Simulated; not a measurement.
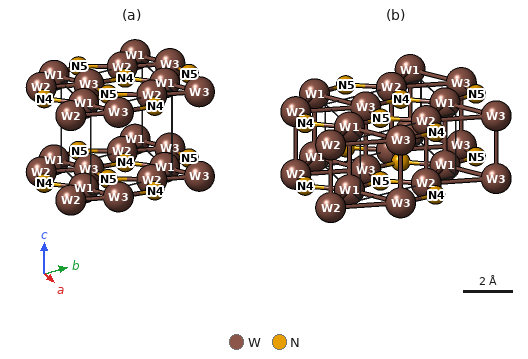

The structure of crystalline W3N2 (a generated structure, set up in P-62m) (coarse preliminary run) before (left) and after (right) a relaxation, at one scale.

A ball-and-stick model of the cell of the calculation, seen slightly off an axis.

Theory: DFT PBE, scalar-relativistic, plane waves, PAW.

Input file:
```yaml
crystal:
  lattice:
    - [4.73251707, 0.0, 0.0]
    - [-2.36625854, 4.09848001, 0.0]
    - [0.0, 0.0, 3.61305735]
  atoms:
    - { symbol: W, position: [0.75158286, 0.0, 0.0] }
    - { symbol: W, position: [0.0, 0.75158286, 0.0] }
    - { symbol: W, position: [0.24841714, 0.24841714, 0.0] }
    - { symbol: "N", position: [0.33333333, 0.66666667, 0.0] }
    - { symbol: "N", position: [0.66666667, 0.33333333, 0.0] }
basis:
  ecutwfc: 420
kpoints:
  mp_grid: { grid: [6, 6, 6] }
hamiltonian:
  xc: pbe
scf:
  occupations: { method: gaussian, width: 0.1 }
  lower_state_search: "off"
output:
  forces: true
  stress: true
  eigenvalues: true
relax:
  adjacent_minimum: "off"
  f_tol: 0.04
  max_steps: 70
  cell: { stress_tol: 0.4 }
```

Launched with:
```bash
dft run input.yaml --threads 1 --pin off --max-ram 2560MiB --backend cpu --events-out ev --progress --plain --runs-dir out
```

Describe what moved and what it gained.

The largest moves relative to the cell, 0.34 Å, are those of W1, W2 and W3. W1 goes along −a. N stays in place. The drawn cell changes as follows: a = b 4.733 → 5.583 Å (+18.0 %), c 3.613 → 2.679 Å (−25.8 %); the volume changes by +3.2 %. Some distances before and after: W1–W2 2.036 → 2.992 Å, W1–W1 3.613 → 2.679 Å, W1–W2 (another image) 3.139 → 3.345 Å, W1–N4 1.812 → 1.931 Å. Bond angles that change, for instance: N4–W2–N5 97.9° → 113.1°, W1–W2–N5 101.1° → 93.4°, W1–W2–N4 161.1° → 153.4°. The space group stays P-62m (No. 189). After 11 accepted moves (14 points after the start) the energy has fallen by 14.504 eV per cell of the calculation. Largest force component: 16 eV/Å at the start, 0.017 eV/Å at the end. The pressure goes from 105.04 to 0.19 GPa. The line search rejected the trial step at point 8 of the run, counted from 0. At 2 points the geometry stayed and the basis and grid were re-selected for the new cell (energy shift of 0.168 eV per cell of the calculation at most each time).

Timing: the PBE cell relaxation behind this (5 atoms in its input) took 2.8 min of wall time on one thread of Intel Xeon at 2.5 GHz (Skylake/Cascade Lake), with a peak memory of 0.37 GiB. The host was shared with other jobs. The program was a development build.
